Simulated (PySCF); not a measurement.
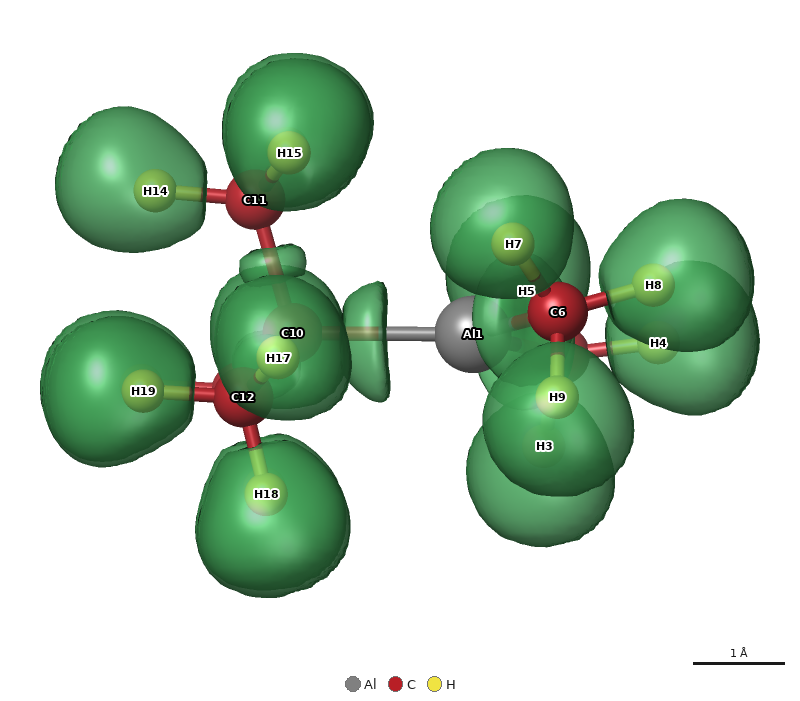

*C6H15Al (SMILES [CH3][Al]([CH3])[C](C)(C)C). Isosurface of the electron localisation function at 0.85 (green), seen from one side. Only the valence region is drawn (cores and ρ < 0.01 e/Å³ removed).*

Geometry: PBE0-D3(BJ)/def2-SVP.

Method: PBE0/pcSseg-1 Al:pcSseg-2, SCF density, gas phase, non-relativistic (PySCF).

```xyz
22

Al    0.5609    0.9659   -0.0013
C     2.5239    0.9400   -0.0309
H     2.9196    0.5445    0.9214
H     2.9775    1.9306   -0.1919
H     2.9014    0.2647   -0.8184
C    -0.4651    2.6387   -0.0539
H    -1.3579    2.5541   -0.6965
H     0.1221    3.5046   -0.3985
H    -0.8403    2.8846    0.9563
C    -0.4332   -0.7612    0.0508
C    -0.8699   -1.0453   -1.3931
C    -1.6771   -0.6430    0.9347
C     0.4496   -1.9065    0.5468
H    -1.4462   -1.9901   -1.4522
H    -1.5214   -0.2521   -1.7996
H    -0.0114   -1.1571   -2.0789
H    -2.3437    0.1732    0.6094
H    -1.4222   -0.4570    1.9920
H    -2.2723   -1.5772    0.9085
H     0.7751   -1.7589    1.5904
H     1.3601   -2.0262   -0.0637
H    -0.0935   -2.8715    0.5116
```

Identify the bonds, lone pairs and shells in this picture.

Answer. At this value the surface marks out three regions between bonded Al–C atoms (shared pairs), three regions between bonded C–C atoms (shared pairs) and 15 regions around hydrogen nuclei.

Values along some short contacts:
C–C (1.53 Å): the ELF peaks at about 0.95 between the atoms (a shared electron pair). C–Al (1.96 Å): the ELF peaks at about 0.95 between the atoms, as expected for a shared but strongly polarised pair.

Time and hardware: the PBE0/pcSseg-1 Al:pcSseg-2 NMR shielding run behind this (22 atoms in its input) took 19 s of wall time on 2 threads of AMD EPYC 9R45, with a peak memory of 1.8 GiB. The host was shared, so the time is rough.
